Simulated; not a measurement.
**MoS$_{3}$: geometry relaxation (part 1 of 3)**

System: MoS$_{3}$ (slab, 4 atoms in the cell).
Method: DFT PBE+D3(BJ), scalar-relativistic, plane waves, PAW, spin-polarised.

The input holds or restrains some coordinates. Forces given for the steps count only the free coordinates. Figures and captions count atoms from 1; the log counts them from 0 in places.

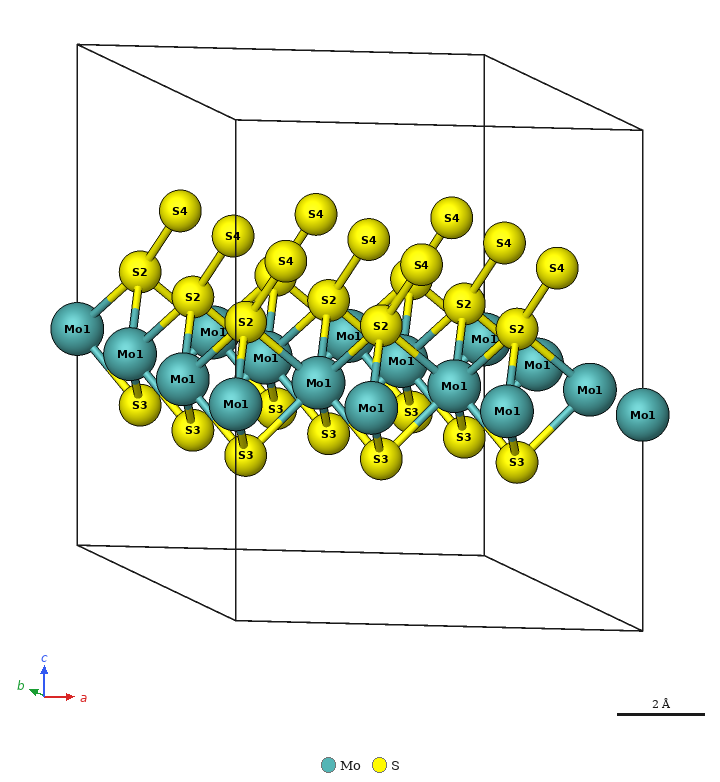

*The input geometry (ball-and-stick view of the 3 × 3 repeat of the cell, with the vacuum cut short, seen slightly off an axis; atoms are numbered from 1 in the order of the input). An atom can appear more than once, as a periodic image.*

The input
```yaml
crystal:
  lattice:
    - [3.153940961, 0.0, 0.0]
    - [-1.5769704805, 2.7313929942, 0.0]
    - [0.0, 0.0, 18.6349563904]
  atoms:
    - { symbol: Mo, position: [0.0, 0.0, 0.2987652924] }
    - { symbol: S, position: [0.3333333333, 0.6666666667, 0.3828802301] }
    - { symbol: S, position: [0.3333333333, 0.6666666667, 0.2146503548] }
    - { symbol: S, position: [0.5, 1.3333333333, 0.4711441091], spin: 2.0 }
basis:
  ecutwfc: 420
kpoints:
  mp_grid: { grid: [9, 9, 1] }
hamiltonian:
  xc: pbe
  dispersion: d3bj
scf:
  occupations: { method: gaussian, width: 0.05 }
output:
  forces: true
  eigenvalues: true
  populations: true
magnetization:
  spin_polarized: true
relax:
  adjacent_minimum: "off"
  f_tol: 0.025
  max_steps: 16
  constraints: [{ sites: [0, 1, 2] }, { sites: [3], fix: xy }]
efield:
  axis: 3
  dipole_correction: true
  ramp_width: 0.04
```

Machine: 1 thread of AMD EPYC (Zen 5), 32 GiB of memory available, shared host.

Launched with:
```bash
dft run input.yaml --threads 1 --pin off --max-ram 3072MiB --backend cpu --events-out ev --progress --plain --runs-dir out
```

Log
```
Engine: dft, x86_64-unknown-linux-gnu
Pseudopotentials: kind: paw
Pseudopotential: Mo, paw, valence charge 14, recommended cutoff 420 eV (normal), Mo.paw
Pseudopotential: S, paw, valence charge 6, recommended cutoff 420 eV (normal), S.paw
Functional definition: PBE
  parameter kappa = 0.804
  parameter beta = 0.06672455060314922
  exchange = pbe_x(kappa = kappa, mu = beta*pi^2/3)
  correlation = pbe_c(beta = beta)
Crystal: 4 atoms, lattice volume = 160.534 Å³
Basis set: ecut = 420 eV, 3111 PW (Γ), exchange–correlation on 48×48×250 points (8 copies of the dense FFT grid, shifted against one another)
Bands: 21, of which v1, the nominal top of the filled ones, is band 16 counted from 1 (15 counted from 0)
Symmetry: 1 space group operations
k-points: 41 of 81 (time reversal used)
Non-local potential: Mo, projectors of the file, l = 0: 3, l = 1: 2, l = 2: 2, l = 3: 1
Non-local potential: S, projectors of the file, l = 0: 2, l = 1: 2, l = 2: 2
PAW form: soft (Blöchl's): semilocal exchange-correlation on the pseudo side does not see the compensation charge
PAW one-centre angular grid: Mo, 590 points (default); XC on 64 Gauss nodes
PAW one-centre angular grid: S, 110 points (default); XC on 64 Gauss nodes
Initial density: superposition of atomic densities (neutral atoms: chi_scale 0, normalization atom)
Starting moments: Σ|m| = 2 μB on 1 of 4 sites
Initial wavefunctions: pseudopotential atomic-orbital guess
Functional: x = pbe(κ = 0.804, μ = 0.2195149727645171), c = pbe(β = 0.06672455060314922)
SCF iter   1: F=—  HF=-7664.184107 eV  |F-HF|=—  |Δ(HF+E_count)|=         —  Δρ=2.59e-2 (↑2.56e-2 ↓2.59e-2)  dr2=4.92e0  dr2_m=1.92e-1  M=0.897 μB ∫|m|=0.935 μB  β_m=0.54  ethr=3.10e-3  p=-0.000 e·Å  D=-4.07e-6 V/Å  ΔV_dip=0.00 eV  dr2_dipole=4.16e-2  V_vac-E_F(+/−)=5.38/5.38 eV  ⟨swp⟩=10.2  Hψ=11865  notcnv=0
Mixer restart at iter 1: flushing history
efield: sawtooth ramp at fractional position 0.8229 (placed from the atoms, in the widest stretch of the axis that holds none; the zero of the levels goes with the place), width 0.0400; the density the first Hamiltonian is built on has a dipole p = -0.000 e·Å; the dipole correction subtracts the counter field D = -4.07e-6 V/Å, which shifts the + side's vacuum level by +0.00 eV against the − side's; the planar-averaged density in the ramp window peaks in size at 2.2e-6 e/Å³
preconditioner: auto → LDOS  [metal: Δε(μ)=0.011 eV  Ē_g=9.005 eV  σ=0.050 eV  W_gap=0.12  n_scr=12 (ndim 8)  ℏωp=14.4 eV  f_vac=0.552  D(μ)=3.75/eV (n_scr^D=12)]
spin=Collinear: LDOS preconditioning applied to the charge; magnetization (m = ρ↑ − ρ↓) channel mixes plain (no charge-response kernel on spin).
SCF iter   2: F=—  HF=-7663.745067 eV  |F-HF|=—  |Δ(HF+E_count)|=   4.39e-1  Δρ=1.63e-2 (↑1.63e-2 ↓1.61e-2)  dr2=1.73e0  dr2_m=9.36e-2  M=0.612 μB ∫|m|=0.705 μB  β_m=0.49  ethr=3.10e-3  p=-0.008 e·Å  D=-9.31e-3 V/Å  ΔV_dip=0.17 eV  dr2_dipole=2.70e-3  V_vac-E_F(+/−)=5.48/5.31 eV  ⟨swp⟩=2.6  Hψ=3715  notcnv=0  defer=50
density mixer auto → msr1: a metal under ldos (density of states about μ 0.88 of a free-electron gas's, 12 screened modes)
SCF iter   3: F=—  HF=-7663.862544 eV  |F-HF|=—  |Δ(HF+E_count)|=   1.17e-1  Δρ=4.70e-3 (↑4.70e-3 ↓4.30e-3)  dr2=5.88e-2  dr2_m=1.03e-2  M=0.285 μB ∫|m|=0.394 μB  β_m=0.62  ethr=3.10e-3  p=-0.010 e·Å  D=-1.09e-2 V/Å  ΔV_dip=0.20 eV  dr2_dipole=1.13e-2  V_vac-E_F(+/−)=5.53/5.32 eV  ⟨swp⟩=2.7  Hψ=3222  notcnv=0  defer=50
SCF iter   4: F=—  HF=-7664.025292 eV  |F-HF|=—  |Δ(HF+E_count)|=         —  Δρ=4.69e-3 (↑4.51e-3 ↓4.69e-3)  dr2=9.53e-2  dr2_m=2.59e-2  M=0.037 μB ∫|m|=0.093 μB  β_m=0.62  ethr=1.84e-4  p=-0.037 e·Å  D=-4.19e-2 V/Å  ΔV_dip=0.78 eV  dr2_dipole=8.98e-3  V_vac-E_F(+/−)=5.57/4.79 eV  ⟨swp⟩=3.6  Hψ=3848  notcnv=0  defer=65
SCF iter   5: F=—  HF=-7663.992243 eV  |F-HF|=—  |Δ(HF+E_count)|=   3.30e-2  Δρ=1.43e-3 (↑1.43e-3 ↓1.36e-3)  dr2=1.90e-2  dr2_m=1.95e-3  M=0.018 μB ∫|m|=0.052 μB  β_m=0.61  ethr=1.84e-4  p=-0.019 e·Å  D=-2.11e-2 V/Å  ΔV_dip=0.39 eV  dr2_dipole=4.82e-3  V_vac-E_F(+/−)=5.59/5.20 eV  ⟨swp⟩=3.0  Hψ=2792  notcnv=0  defer=68
SCF iter   6: F=—  HF=-7663.991020 eV  |F-HF|=—  |Δ(HF+E_count)|=   1.22e-3  Δρ=8.58e-4 (↑8.45e-4 ↓8.58e-4)  dr2=4.02e-3  dr2_m=8.88e-4  M=0.014 μB ∫|m|=0.037 μB  β_m=0.65  ethr=5.93e-5  p=-0.027 e·Å  D=-3.08e-2 V/Å  ΔV_dip=0.57 eV  dr2_dipole=6.05e-4  V_vac-E_F(+/−)=5.58/5.01 eV  ⟨swp⟩=2.2  Hψ=2652  notcnv=0  defer=64
SCF iter   7: F=—  HF=-7663.990888 eV  |F-HF|=—  |Δ(HF+E_count)|=   1.32e-4  Δρ=5.16e-4 (↑5.16e-4 ↓5.03e-4)  dr2=3.80e-4  dr2_m=3.54e-4  M=0.009 μB ∫|m|=0.023 μB  β_m=0.71  ethr=1.26e-5  p=-0.026 e·Å  D=-2.92e-2 V/Å  ΔV_dip=0.54 eV  dr2_dipole=1.03e-4  V_vac-E_F(+/−)=5.58/5.04 eV  ⟨swp⟩=2.5  Hψ=2784  notcnv=0  defer=60
SCF iter   8: F=—  HF=-7663.990929 eV  |F-HF|=—  |Δ(HF+E_count)|=   4.02e-5  Δρ=2.48e-4 (↑2.48e-4 ↓2.40e-4)  dr2=5.51e-5  dr2_m=8.43e-5  M=0.005 μB ∫|m|=0.011 μB  β_m=0.79  ethr=1.19e-6  p=-0.025 e·Å  D=-2.79e-2 V/Å  ΔV_dip=0.52 eV  dr2_dipole=7.25e-6  V_vac-E_F(+/−)=5.58/5.06 eV  ⟨swp⟩=2.1  Hψ=2750  notcnv=0  defer=59
SCF iter   9: F=—  HF=-7663.990937 eV  |F-HF|=—  |Δ(HF+E_count)|=   8.52e-6  Δρ=6.44e-5 (↑6.21e-5 ↓6.44e-5)  dr2=1.27e-5  dr2_m=4.88e-6  M=0.002 μB ∫|m|=0.003 μB  β_m=0.70  ethr=1.72e-7  p=-0.025 e·Å  D=-2.79e-2 V/Å  ΔV_dip=0.52 eV  dr2_dipole=1.16e-6  V_vac-E_F(+/−)=5.58/5.06 eV  ⟨swp⟩=3.3  Hψ=3704  notcnv=0  defer=59
SCF iter  10: F=—  HF=-7663.990936 eV  |F-HF|=—  |Δ(HF+E_count)|=   1.69e-6  Δρ=1.65e-5 (↑1.65e-5 ↓1.47e-5)  dr2=5.80e-7  dr2_m=3.10e-7  M=0.001 μB ∫|m|=0.001 μB  β_m=0.75  ethr=3.97e-8  p=-0.024 e·Å  D=-2.76e-2 V/Å  ΔV_dip=0.51 eV  dr2_dipole=5.38e-8  V_vac-E_F(+/−)=5.58/5.07 eV  ⟨swp⟩=2.0  Hψ=2695  notcnv=0  defer=59
SCF iter  11: F=—  HF=-7663.990936 eV  |F-HF|=—  |Δ(HF+E_count)|=   5.92e-7  Δρ=6.68e-6 (↑6.31e-6 ↓6.68e-6)  dr2=4.80e-8  dr2_m=5.46e-8  M=0.000 μB ∫|m|=0.000 μB  β_m=0.79  ethr=1.81e-9  p=-0.024 e·Å  D=-2.76e-2 V/Å  ΔV_dip=0.51 eV  dr2_dipole=1.48e-9  V_vac-E_F(+/−)=5.58/5.07 eV  ⟨swp⟩=3.6  Hψ=4062  notcnv=0  defer=59
SCF iter  12: F=—  HF=-7663.990936 eV  |F-HF|=—  |Δ(HF+E_count)|=   9.33e-8  Δρ=2.35e-6 (↑2.35e-6 ↓1.88e-6)  dr2=2.44e-8  dr2_m=4.73e-9  M=0.000 μB ∫|m|=0.000 μB  β_m=0.77  ethr=1.50e-10  p=-0.024 e·Å  D=-2.76e-2 V/Å  ΔV_dip=0.51 eV  dr2_dipole=1.71e-9  V_vac-E_F(+/−)=5.58/5.07 eV  ⟨swp⟩=3.4  Hψ=3831  notcnv=0  defer=59
SCF iter  13: F=-7663.990936 eV  HF=-7663.990936 eV  |F-HF|=1.35e-9  |Δ(HF+E_count)|=   5.37e-9  Δρ=1.00e-6 (↑8.28e-7 ↓1.00e-6)  dr2=1.89e-9  dr2_m=9.94e-10  M=0.000 μB ∫|m|=0.000 μB  ethr=7.63e-11  p=-0.024 e·Å  D=-2.76e-2 V/Å  ΔV_dip=0.51 eV  dr2_dipole=1.83e-17  V_vac-E_F(+/−)=5.58/5.07 eV  ⟨swp⟩=6.9  Hψ=6499  notcnv=0
WARN: the starting moments were not kept: the SCF closed with an absolute magnetisation of 6.8e-5 μB, where they sum to 2 μB in size (1 site). That is at most 0.1 of that sum. Measured as dr2_m measures the in/out step, that magnetisation stands 8.8e-10 eV from none, at or under the dr2_threshold of 1.6e-5 eV: it is no larger than a step whose dr2_m would equal this threshold. The system may hold no moment; this SCF shows only that its start led to no more than that. To try another start: raise the starting moments (crystal.atoms[].spin, magnetization.per_species, magnetization.initial_magnetization, or on a non-collinear deck that types none of these the spinor_matrix: blocks that start its atoms; where the total moment is fixed, keep their sum and leave initial_magnetization as it is; typed ones take the place of any that the run laid by itself, positive ones on a crystal's lanthanoids without a Hubbard term where scf.initial_density.shell_occupations: [] is typed) or, if the notice of its spin-set hold's release reads "site moments contracting" or "site moments show no strong build", lengthen the hold (scf.mixing.spin_hold: { on: { confirm: 4 } }). Each may lead to a state that holds a moment. A second SCF, from the converged charge density, with the starting moments and any scf.initial_density.shell_occupations laid on it anew, would have followed, and was not run: the deck does not ask for one (magnetization.retry_lost_moments is false, the default). To let it run, set magnetization.retry_lost_moments: true and run the deck again, where that key's refused combinations let it; where memory then withholds it, that run's warning says so.
SCF 1 converged in 13 iterations: F = -7663.990936 eV  dr2 = 1.89e-9
  greatest PAW one-centre occupation: 0.998 electrons in one spin orbital (limit 2), on the Mo atom at site 0 (counted from 0), in its partial waves of l = 0
relax step   1: F+E_penalty+E_count = -7663.99093622 eV  Δ(F+E_penalty+E_count) = +0.000e0 eV  max|allowed force component| = 1.210e0 eV/Å  Δτ_max = 0.0000 Å  (13 SCF iters, dr2 threshold 1.56e-5 eV, accepted)
Initial density: handed on by an earlier stage of this run
Starting moments: Σ|m| = 2 μB on 1 of 4 sites; this step starts from the density that it was given
Initial wavefunctions: those handed on with the density
iter 1 solved again at ethr=1.03e-4 eV; its pass at ethr=3.10e-3 eV (dr2=3.28e-2 eV) is discarded
SCF iter   1: F=—  HF=-7664.050448 eV  |F-HF|=—  |Δ(HF+E_count)|=         —  Δρ=2.68e-3 (↑2.51e-3 ↓2.68e-3)  dr2=3.37e-2  dr2_m=6.78e-3  M=0.033 μB ∫|m|=0.064 μB  β_m=0.30  ethr=1.03e-4  p=-0.024 e·Å  D=-2.76e-2 V/Å  ΔV_dip=0.51 eV  dr2_dipole=8.34e-3  V_vac-E_F(+/−)=5.71/5.19 eV  ⟨swp⟩=1.9  Hψ=7388  notcnv=0  defer=60
efield: sawtooth ramp at fractional position 0.8229 (handed on by an earlier solve), width 0.0400; the density the first Hamiltonian is built on has a dipole p = -0.024 e·Å; the dipole correction subtracts the counter field D = -2.76e-2 V/Å, which shifts the + side's vacuum level by +0.51 eV against the − side's; the planar-averaged density in the ramp window peaks in size at 2.7e-6 e/Å³
preconditioner: auto → LDOS  [metal: Δε(μ)=0.020 eV  Ē_g=8.316 eV  σ=0.050 eV  W_gap=0.22  n_scr=12 (ndim 8)  ℏωp=14.4 eV  f_vac=0.554  D(μ)=1.58/eV (n_scr^D=6)]
spin=Collinear: LDOS preconditioning applied to the charge; magnetization (m = ρ↑ − ρ↓) channel mixes plain (no charge-response kernel on spin).
SCF iter   2: F=—  HF=-7664.055222 eV  |F-HF|=—  |Δ(HF+E_count)|=   4.77e-3  Δρ=1.88e-3 (↑1.77e-3 ↓1.88e-3)  dr2=1.33e-2  dr2_m=3.68e-3  M=0.028 μB ∫|m|=0.053 μB  β_m=0.57  ethr=1.03e-4  p=-0.026 e·Å  D=-2.91e-2 V/Å  ΔV_dip=0.54 eV  dr2_dipole=3.83e-3  V_vac-E_F(+/−)=5.72/5.18 eV  ⟨swp⟩=1.4  Hψ=1859  notcnv=0  defer=60
density mixer auto → msr1: a metal under ldos (density of states about μ 0.89 of a free-electron gas's, 12 screened modes)
SCF iter   3: F=—  HF=-7664.062907 eV  |F-HF|=—  |Δ(HF+E_count)|=   7.68e-3  Δρ=4.78e-4 (↑4.65e-4 ↓4.78e-4)  dr2=6.77e-4  dr2_m=2.63e-4  M=0.014 μB ∫|m|=0.021 μB  β_m=0.63  ethr=4.16e-5  p=-0.029 e·Å  D=-3.32e-2 V/Å  ΔV_dip=0.62 eV  dr2_dipole=2.54e-5  V_vac-E_F(+/−)=5.73/5.11 eV  ⟨swp⟩=2.0  Hψ=2750  notcnv=0  defer=60
SCF iter   4: F=—  HF=-7664.063287 eV  |F-HF|=—  |Δ(HF+E_count)|=   3.80e-4  Δρ=2.49e-4 (↑2.12e-4 ↓2.49e-4)  dr2=2.69e-4  dr2_m=6.04e-5  M=0.009 μB ∫|m|=0.013 μB  β_m=0.63  ethr=2.11e-6  p=-0.027 e·Å  D=-3.07e-2 V/Å  ΔV_dip=0.57 eV  dr2_dipole=4.32e-5  V_vac-E_F(+/−)=5.72/5.14 eV  ⟨swp⟩=2.0  Hψ=2634  notcnv=0  defer=60
iter 5 did not close the SCF: its close was put off for a magnetic moment that had not settled (scf_convergence_deferred on its scf_iter line)
SCF iter   5: F=-7664.063340 eV  HF=-7664.063362 eV  |F-HF|=2.20e-5  |Δ(HF+E_count)|=   7.49e-5  Δρ=7.44e-5 (↑6.08e-5 ↓7.44e-5)  dr2=3.16e-5  dr2_m=4.78e-6  M=0.007 μB ∫|m|=0.008 μB  β_m=0.72  ethr=2.86e-7  p=-0.028 e·Å  D=-3.12e-2 V/Å  ΔV_dip=0.58 eV  dr2_dipole=1.09e-6  V_vac-E_F(+/−)=5.71/5.13 eV  ⟨swp⟩=9.9  Hψ=9780  notcnv=0
iter 6 did not close the SCF: its close was put off for a magnetic moment that had not settled (scf_convergence_deferred on its scf_iter line)
SCF iter   6: F=-7664.063370 eV  HF=-7664.063371 eV  |F-HF|=4.72e-7  |Δ(HF+E_count)|=   8.94e-6  Δρ=3.69e-5 (↑3.69e-5 ↓2.69e-5)  dr2=2.65e-6  dr2_m=1.15e-6  M=0.004 μB ∫|m|=0.005 μB  β_m=0.75  ethr=9.87e-8  p=-0.028 e·Å  D=-3.11e-2 V/Å  ΔV_dip=0.58 eV  dr2_dipole=9.03e-8  V_vac-E_F(+/−)=5.71/5.13 eV  ⟨swp⟩=5.0  Hψ=7167  notcnv=0
iter 7 did not close the SCF: its close was put off for a magnetic moment that had not settled (scf_convergence_deferred on its scf_iter line)
SCF iter   7: F=-7664.063373 eV  HF=-7664.063373 eV  |F-HF|=7.95e-7  |Δ(HF+E_count)|=   2.62e-6  Δρ=1.68e-5 (↑1.68e-5 ↓1.40e-5)  dr2=1.22e-6  dr2_m=2.70e-7  M=0.002 μB ∫|m|=0.003 μB  β_m=0.81  ethr=8.28e-9  p=-0.028 e·Å  D=-3.12e-2 V/Å  ΔV_dip=0.58 eV  dr2_dipole=1.42e-7  V_vac-E_F(+/−)=5.71/5.13 eV  ⟨swp⟩=2.8  Hψ=5972  notcnv=0
iter 8 did not close the SCF: its close was put off for a magnetic moment that had not settled (scf_convergence_deferred on its scf_iter line)
SCF iter   8: F=-7664.063374 eV  HF=-7664.063374 eV  |F-HF|=1.54e-9  |Δ(HF+E_count)|=   9.11e-7  Δρ=7.07e-6 (↑6.57e-6 ↓7.07e-6)  dr2=1.13e-7  dr2_m=5.72e-8  M=0.001 μB ∫|m|=0.001 μB  β_m=0.90  ethr=3.80e-9  p=-0.028 e·Å  D=-3.12e-2 V/Å  ΔV_dip=0.58 eV  dr2_dipole=1.92e-9  V_vac-E_F(+/−)=5.71/5.13 eV  ⟨swp⟩=1.7  Hψ=5357  notcnv=0
SCF iter   9: F=-7664.063374 eV  HF=-7664.063375 eV  |F-HF|=3.38e-8  |Δ(HF+E_count)|=   1.84e-7  Δρ=3.53e-6 (↑2.99e-6 ↓3.53e-6)  dr2=5.92e-8  dr2_m=8.77e-9  M=0.000 μB ∫|m|=0.000 μB  ethr=3.52e-10  p=-0.028 e·Å  D=-3.12e-2 V/Å  ΔV_dip=0.58 eV  dr2_dipole=1.34e-8  V_vac-E_F(+/−)=5.71/5.13 eV  ⟨swp⟩=1.2  Hψ=5865  notcnv=0
the starting moments were not kept: the SCF closed with an absolute magnetisation of 4.2e-4 μB, where they sum to 2 μB in size (1 site). That is at most 0.1 of that sum. Measured as dr2_m measures the in/out step, that magnetisation stands 4.5e-8 eV from none, at or under the dr2_threshold of 9.1e-5 eV: it is no larger than a step whose dr2_m would equal this threshold.
SCF 2 converged in 9 iterations: F = -7664.063374 eV  dr2 = 5.92e-8
relax step   2: F+E_penalty+E_count = -7664.06337448 eV  Δ(F+E_penalty+E_count) = -7.244e-2 eV  max|allowed force component| = 6.587e-1 eV/Å  Δτ_max = 0.0805 Å  (9 SCF iters, dr2 threshold 9.15e-5 eV, accepted)
[... from here on the SCF iterations and repeated set-up lines of each step are left out, up to the last step ...]
SCF 3 converged in 9 iterations: F = -7664.114993 eV  dr2 = 9.73e-9
relax step   3: F+E_penalty+E_count = -7664.11499252 eV  Δ(F+E_penalty+E_count) = -5.162e-2 eV  max|allowed force component| = 3.720e-1 eV/Å  Δτ_max = 0.1022 Å  (9 SCF iters, dr2 threshold 2.71e-5 eV, accepted)
SCF 4 converged in 11 iterations: F = -7664.146542 eV  dr2 = 4.51e-8
relax step   4: F+E_penalty+E_count = -7664.14654184 eV  Δ(F+E_penalty+E_count) = -3.155e-2 eV  max|allowed force component| = 1.169e-1 eV/Å  Δτ_max = 0.1614 Å  (11 SCF iters, dr2 threshold 4.10e-5 eV, accepted)
SCF 5 converged in 14 iterations: F = -7664.153956 eV  dr2 = 4.58e-9
relax step   5: F+E_penalty+E_count = -7664.15395643 eV  Δ(F+E_penalty+E_count) = -7.415e-3 eV  max|allowed force component| = 4.200e-2 eV/Å  Δτ_max = 0.0940 Å  (14 SCF iters, dr2 threshold 1.35e-6 eV, accepted)
SCF 6 converged in 12 iterations: F = -7664.157412 eV  dr2 = 3.01e-11
relax step   6: F+E_penalty+E_count = -7664.15741205 eV  Δ(F+E_penalty+E_count) = -3.456e-3 eV  max|allowed force component| = 3.303e-2 eV/Å  Δτ_max = 0.0801 Å  (12 SCF iters, accepted)
SCF 7 converged in 12 iterations: F = -7664.161025 eV  dr2 = 1.11e-10
relax step   7: F+E_penalty+E_count = -7664.16102491 eV  Δ(F+E_penalty+E_count) = -3.613e-3 eV  max|allowed force component| = 3.941e-2 eV/Å  Δτ_max = 0.0997 Å  (12 SCF iters, accepted)
SCF 8 converged in 29 iterations: F = -7664.163769 eV  dr2 = 4.77e-11
relax step   8: F+E_penalty+E_count = -7664.16376941 eV  Δ(F+E_penalty+E_count) = -2.744e-3 eV  max|allowed force component| = 8.468e-3 eV/Å  Δτ_max = 0.1950 Å  (29 SCF iters, dr2 threshold 9.61e-7 eV, accepted)
SCF 9 converged in 2 iterations: F = -7664.163769 eV  dr2 = 4.23e-11
relax step   9: F+E_penalty+E_count = -7664.16376941 eV  Δ(F+E_penalty+E_count) = -7.549e-11 eV  max|allowed force component| = 8.469e-3 eV/Å  Δτ_max = 0.0000 Å  (2 SCF iters, accepted)
```

Timing: the PBE+D3(BJ) relaxation behind this (4 atoms in its input) took 2.4 min of wall time on one thread of AMD EPYC 9R45 (Zen 5). The machine was shared with other jobs. The program was a development build.
